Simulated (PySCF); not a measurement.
## Spin–spin coupling calculation of C6H11FO

- system: C6H11FO
- method: revPBE/6-311G** indirect spin-spin coupling, non-relativistic, gas phase (PySCF 2.14.0)

The geometry comes from this level: GFN2-xTB. It belongs to a series of runs on one base structure; here: revPBE/6-311G**; conv 1e-08. Figures and captions count atoms from 1; the log counts them from 0 in places.

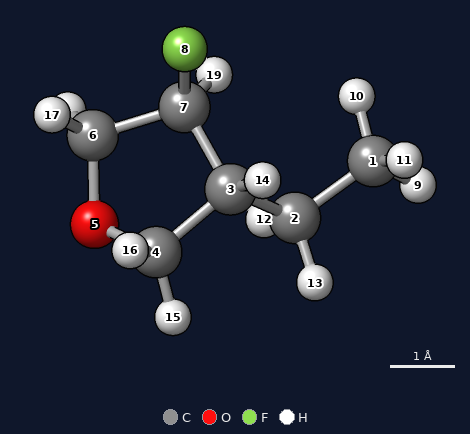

The input geometry (ball-and-stick view, seen at a tilt; atoms are numbered from 1 in the order of the input).

Input
```
{"job": {"kind": "j", "xc": "revPBE", "basis": "6-311G**", "scf": {"conv": 1e-08}}, "charge": 0, "multiplicity": 1}
C     -2.220024    -0.686905     0.575585
C     -1.108077    -0.758039    -0.464294
C     -0.177932     0.455890    -0.418094
C      0.853137     0.434796    -1.560956
O      1.966380    -0.266059    -1.052153
C      2.139030     0.177560     0.270793
C      0.728379     0.457744     0.824125
F      0.705694     1.683216     1.456276
H     -2.874141    -1.550443     0.484814
H     -1.820477    -0.668722     1.586539
H     -2.816014     0.211076     0.429513
H     -0.517335    -1.665321    -0.322401
H     -1.559268    -0.806089    -1.457739
H     -0.771454     1.372197    -0.439683
H      0.508755    -0.092296    -2.449734
H      1.143854     1.460147    -1.832020
H      2.712651     1.115758     0.298623
H      2.678503    -0.593705     0.820195
H      0.418536    -0.271556     1.577216
```

The first line tells a small driver script what to run in PySCF; the rest is the geometry in Å.

Run on 1 CPU thread, shared host.

Launched with:
```bash
OMP_NUM_THREADS=1 python <driver script> task.json out
```

Output
```
final grid: 149152 points
cycle   1  E = -410.1400687617  dE =  7.793e-01  |g| = 8.466e-01  |ddm| = 3.378e+00
cycle   2  E = -409.8263769766  dE =  3.137e-01  |g| = 1.544e+00  |ddm| = 2.297e+00
cycle   3  E = -410.2729657039  dE = -4.466e-01  |g| = 2.027e-01  |ddm| = 1.705e+00
cycle   4  E = -410.2802452658  dE = -7.280e-03  |g| = 8.208e-02  |ddm| = 2.069e-01
cycle   5  E = -410.2815710318  dE = -1.326e-03  |g| = 1.598e-02  |ddm| = 6.894e-02
cycle   6  E = -410.2816071068  dE = -3.607e-05  |g| = 8.426e-03  |ddm| = 1.720e-02
cycle   7  E = -410.2816211870  dE = -1.408e-05  |g| = 1.237e-03  |ddm| = 7.111e-03
cycle   8  E = -410.2816214133  dE = -2.264e-07  |g| = 5.805e-04  |ddm| = 1.452e-03
cycle   9  E = -410.2816214808  dE = -6.746e-08  |g| = 1.081e-04  |ddm| = 5.120e-04
cycle  10  E = -410.2816214834  dE = -2.594e-09  |g| = 2.281e-05  |ddm| = 1.203e-04
converged SCF energy = -410.2816214834

Indirect spin-spin couplings (Hz)
  i      j    bonds     total        FC       PSO       DSO        SD
  0 C    1 C    1     28.091    28.245    -0.347     0.193         -
  0 C    2 C    2     -0.777    -0.611    -0.208     0.043         -
  0 C    3 C    3      4.511     4.543     0.016    -0.047         -
  0 C    6 C    3      0.631     0.657    -0.070     0.043         -
  0 C    7 F    4     -0.199    -0.125     0.038    -0.041    -0.070
  0 C    8 H    1    112.103   110.227     1.217     0.659         -
  0 C    9 H    1    112.187   110.293     1.166     0.728         -
  0 C   10 H    1    113.207   111.336     1.169     0.702         -
  0 C   11 H    2     -2.693    -2.666     0.116    -0.144         -
  0 C   12 H    2     -3.115    -3.052     0.088    -0.151         -
  0 C   13 H    3      3.952     3.916    -0.096     0.133         -
  0 C   15 H    4      0.896     0.937     0.224    -0.265         -
  0 C   16 H    5      0.188     0.231     0.224    -0.267         -
  0 C   18 H    4      0.377     0.316    -0.234     0.295         -
  1 C    2 C    1     27.995    28.297    -0.582     0.280         -
  1 C    3 C    2      0.822     0.971    -0.203     0.053         -
  1 C    4 O    3      0.148     0.139     0.012    -0.003         -
  1 C    5 C    3      0.348     0.351     0.018    -0.021         -
  1 C    6 C    2      1.592     1.658    -0.142     0.076         -
  1 C    7 F    3      4.991     5.840    -0.618    -0.185    -0.045
  1 C    8 H    2     -2.489    -2.461     0.114    -0.141         -
  1 C    9 H    2     -3.919    -3.947     0.141    -0.113         -
  1 C   10 H    2     -3.668    -3.657     0.106    -0.117         -
  1 C   11 H    1    115.135   113.344     0.768     1.023         -
  1 C   12 H    1    114.595   112.791     0.826     0.978         -
  1 C   13 H    2     -2.818    -2.800    -0.041     0.023         -
  1 C   14 H    3      5.293     5.211    -0.152     0.234         -
  1 C   15 H    3      5.616     5.703     0.240    -0.328         -
  1 C   16 H    4     -0.251    -0.192     0.283    -0.342         -
  1 C   18 H    3      5.210     5.131    -0.235     0.314         -
  2 C    3 C    1     26.935    27.454    -0.825     0.305         -
  2 C    4 O    2      0.420     0.017     0.427    -0.024         -
  2 C    5 C    2      2.292     2.418    -0.188     0.062         -
  2 C    6 C    1     34.627    35.595    -1.317     0.349         -
  2 C    7 F    2     11.724    12.148    -1.481     0.114     0.943
  2 C    8 H    3      9.162     9.253     0.234    -0.325         -
  2 C    9 H    3      1.488     1.520    -0.165     0.133         -
  2 C   10 H    3      2.748     2.725    -0.146     0.169         -
  2 C   11 H    2     -3.766    -3.811    -0.062     0.107         -
  2 C   12 H    2     -2.919    -2.924    -0.085     0.090         -
  2 C   13 H    1    122.071   120.304     0.435     1.332         -
  2 C   14 H    2     -1.077    -1.038    -0.052     0.013         -
  2 C   15 H    2      0.865     1.020    -0.234     0.079         -
  2 C   16 H    3      0.284     0.342     0.106    -0.164         -
  2 C   17 H    3      3.947     4.028     0.240    -0.321         -
  2 C   18 H    2      1.148     1.225    -0.172     0.094         -
  3 C    4 O    1     25.796    25.940     0.000    -0.144         -
  3 C    5 C    2      0.433     0.758    -0.345     0.021         -
  3 C    6 C    2      2.339     2.467    -0.215     0.087         -
  3 C    7 F    3      2.383     2.537     0.135    -0.110    -0.178
  3 C    8 H    4      0.633     0.667     0.201    -0.235         -
  3 C    9 H    4     -0.289    -0.250     0.175    -0.215         -
  3 C   10 H    4     -0.200    -0.174     0.115    -0.141         -
  3 C   11 H    3      1.298     1.379    -0.207     0.125         -
  3 C   12 H    3      3.230     3.233    -0.215     0.212         -
  3 C   13 H    2      0.411     0.496    -0.165     0.079         -
  3 C   14 H    1    132.839   131.777    -0.067     1.130         -
  3 C   15 H    1    125.322   124.153     0.017     1.152         -
  3 C   16 H    3     -0.226    -0.132    -0.026    -0.068         -
  3 C   17 H    3      8.567     8.710     0.425    -0.568         -
  3 C   18 H    3      2.366     2.437     0.267    -0.338         -
  4 O    5 C    1     26.583    26.595     0.133    -0.145         -
  4 O    6 C    2      1.214     0.821     0.421    -0.029         -
  4 O    7 F    3      7.269     4.321     3.079     0.159    -0.290
  4 O   13 H    3     -1.987    -2.123    -0.100     0.236         -
  4 O   14 H    2    -12.212   -11.684    -0.552     0.023         -
  4 O   15 H    2     -3.037    -2.642    -0.467     0.072         -
  4 O   16 H    2     -3.321    -2.912    -0.480     0.071         -
  4 O   17 H    2    -12.823   -12.291    -0.570     0.037         -
  4 O   18 H    3     -0.786    -0.879    -0.033     0.126         -
  5 C    6 C    1     31.228    31.880    -0.980     0.328         -
  5 C    7 F    2     17.195    17.742    -1.308     0.091     0.671
  5 C   13 H    3      1.296     1.420     0.176    -0.300         -
  5 C   14 H    3      9.709     9.855     0.427    -0.573         -
  5 C   15 H    3      0.314     0.418    -0.081    -0.022         -
  5 C   16 H    1    128.335   127.230    -0.092     1.198         -
  5 C   17 H    1    131.599   130.455     0.027     1.116         -
  5 C   18 H    2      3.788     3.937    -0.206     0.056         -
  6 C    7 F    1   -244.906  -285.959    21.355     0.988    18.709
  6 C    8 H    4     -0.275    -0.243     0.143    -0.174         -
  6 C   11 H    3      3.740     3.635    -0.213     0.318         -
  6 C   12 H    3      8.325     8.366     0.249    -0.290         -
  6 C   13 H    2     -4.824    -4.804    -0.179     0.158         -
  6 C   14 H    3      5.037     5.115     0.269    -0.347         -
  6 C   15 H    3      0.737     0.830    -0.100     0.007         -
  6 C   16 H    2     -4.980    -4.987    -0.124     0.131         -
  6 C   17 H    2      1.318     1.459    -0.206     0.065         -
  6 C   18 H    1    139.503   138.628    -0.575     1.451         -
  7 F    8 H    5      0.488     0.641     0.871    -0.934    -0.090
  7 F    9 H    5      0.651     0.369     0.163     0.405    -0.286
  7 F   10 H    5      0.198     0.064     0.268    -0.013    -0.122
  7 F   11 H    4     -1.544    -0.994     0.476    -1.043     0.016
  7 F   12 H    4      3.394     3.655     0.880    -1.254     0.114
  7 F   13 H    3     22.971    23.092    -0.541     0.911    -0.491
  7 F   14 H    4     -0.333     0.118     1.148    -1.519    -0.080
  7 F   16 H    3     26.990    27.233    -0.440     0.868    -0.671
  7 F   17 H    3      9.837    10.091     1.078    -1.084    -0.248
  7 F   18 H    2     53.110    48.760     8.677    -0.541    -3.786
  8 H    9 H    2    -12.018   -11.860     2.337    -2.495         -
  8 H   10 H    2    -11.704   -11.523     2.395    -2.576         -
  8 H   11 H    3      2.739     2.822     0.243    -0.326         -
  8 H   12 H    3      3.211     3.300     0.220    -0.309         -
  8 H   13 H    4     -0.231    -0.031     1.112    -1.311         -
  9 H   10 H    2    -11.171   -11.045     2.234    -2.359         -
  9 H   11 H    3      3.304     3.362     0.195    -0.253         -
  9 H   12 H    3     11.764    12.205     2.249    -2.690         -
  9 H   13 H    4     -0.170    -0.141     0.054    -0.083         -
  9 H   14 H    5     -0.186    -0.027     0.906    -1.064         -
  9 H   15 H    5     -0.212    -0.056     0.925    -1.082         -
  9 H   18 H    5      0.235    -0.315    -2.620     3.170         -
 10 H   11 H    3     11.525    11.961     2.235    -2.671         -
 10 H   12 H    3      3.198     3.279     0.260    -0.341         -
 10 H   16 H    6     -0.169    -0.014     0.796    -0.951         -
 10 H   17 H    6     -0.160    -0.007     0.818    -0.971         -
 11 H   12 H    2    -11.377   -11.342     1.733    -1.768         -
 11 H   13 H    3     10.805    11.197     2.072    -2.464         -
 11 H   14 H    4     -0.151    -0.224    -0.484     0.557         -
 11 H   15 H    4     -0.697    -0.418     1.380    -1.659         -
 11 H   16 H    5     -0.220    -0.017     1.065    -1.268         -
 12 H   13 H    3      2.273     2.290     0.156    -0.174         -
 12 H   14 H    4      0.151    -0.202    -1.686     2.039         -
 12 H   16 H    5     -0.296    -0.077     1.208    -1.427         -
 12 H   18 H    4     -0.247    -0.049     1.209    -1.407         -
 13 H   14 H    3      0.558     0.731     0.894    -1.068         -
 13 H   15 H    3      5.467     5.303    -0.691     0.855         -
 13 H   17 H    4     -0.859    -0.516     1.698    -2.042         -
 13 H   18 H    3      0.266     0.497     1.205    -1.436         -
 14 H   15 H    2     -7.726    -7.565     1.696    -1.857         -
 14 H   16 H    4     -1.080    -0.721     1.653    -2.011         -
 14 H   17 H    4     -0.289     0.045     1.709    -2.043         -
 14 H   18 H    4      0.286     0.553     1.350    -1.617         -
 15 H   16 H    4      0.446     0.313    -0.902     1.035         -
 15 H   17 H    4     -1.087    -0.709     1.739    -2.117         -
 15 H   18 H    4     -0.686    -0.349     1.648    -1.985         -
 16 H   17 H    2     -8.969    -8.842     1.687    -1.814         -
 16 H   18 H    3      3.553     3.885     1.681    -2.012         -
 17 H   18 H    3      5.708     5.534    -0.592     0.766         -
```

Results in brief

```tsv
quantity	value
outcome	converged
total energy	−410.281621 hartree
HOMO	−5.73 eV
LUMO	0.66 eV
dipole moment	1.20 D
wall time	43 s
peak memory	0.94 GiB
```

Settings chosen away from the usual ones: revPBE/6-311G**; conv 1e-08.

Hardware: one thread of Arm Neoverse V1. The machine was shared with other jobs.
